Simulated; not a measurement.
# A thicker film of ZnO (10-10) from four thinner ones

In a field along its normal an insulating film takes a dipole p. Written as a length, p/(ε₀AE), it should grow by 1 − 1/ε for each ångström added.

**Method.** Plane waves with PAW datasets (the program's set soft_2), PBEsol; wurtzite films relaxed at a bulk in-plane lattice constant near the measured one, then held in weak fields of both signs with a dipole correction (A is the cell's area, E the outer field).

| run | distance between the outer atoms (Å) | p/(ε₀AE) (Å) |
| --- | --- | --- |
| 3 units | 6.505 | 6.752 |
| 4 units | 9.277 | 9.019 |
| 5 units | 12.059 | 11.281 |
| 6 units | 14.843 | 13.547 |
| 8 units | 20.419 | ? |

**Question.** What value belongs in the row marked “?”, and how far can the other rows tell?

A least-squares line through the 4 rows shown has slope 0.8148 and intercept 1.4550; no row lies more than 0.005 Å off it. That slope means ε = 1/(1 − 0.8148) = 5.40. At 20.419 it gives 0.8148 × 20.419 + 1.4550 = 18.092 Å, beyond the rows fitted. Rounding and scatter of the rows alone allow about ±0.012 Å there.

The run itself gives 18.091 Å: a miss of −0.001 Å, or 0.0 % of the value. The length is met to within 1 %, though ε is more sensitive than the length: the two thickest films give ε = 5.40.

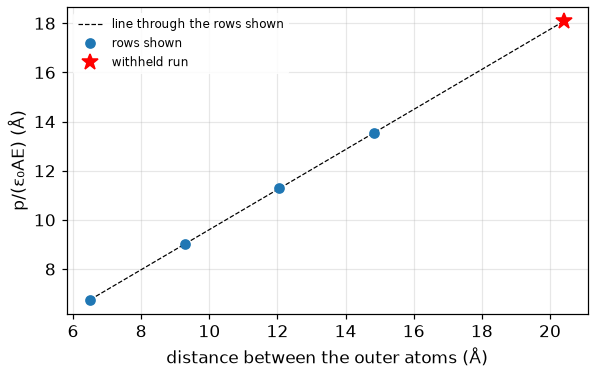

The fit and the withheld run.

**Limits.** This is the electronic response alone. A unit is one step of the cut along the normal (a plane, a pair of planes or a cell), and the layers relax along it, away from their bulk spacing where the functional's lattice constant differs from the one held.

Measured cost of this study's runs, whether or not they are used above (PBEsol, ZnO, k-mesh 8×6×1, cutoff 420 eV), all on 16 threads of Arm Neoverse V2, shared host:

| run | atoms | runs | wall time |
| --- | --- | --- | --- |
| relaxation of atoms | 12 | 3 | 14 to 30 s each |
| SCF | 12 | 3 | 5.3 to 5.9 s each |
| relaxation of atoms | 16 | 1 | 47 s |
| SCF | 16 | 3 | 8.6 to 10 s each |
| relaxation of atoms | 20 | 3 | 35 to 67 s each |
| SCF | 20 | 3 | 14 to 16 s each |
| relaxation of atoms | 24 | 3 | 51 to 88 s each |
| SCF | 24 | 3 | 19 to 23 s each |
| relaxation of atoms | 32 | 1 | 2.5 min |
| SCF and DOS | 32 | 1 | 35 s |
| SCF | 32 | 2 | 40 s each |
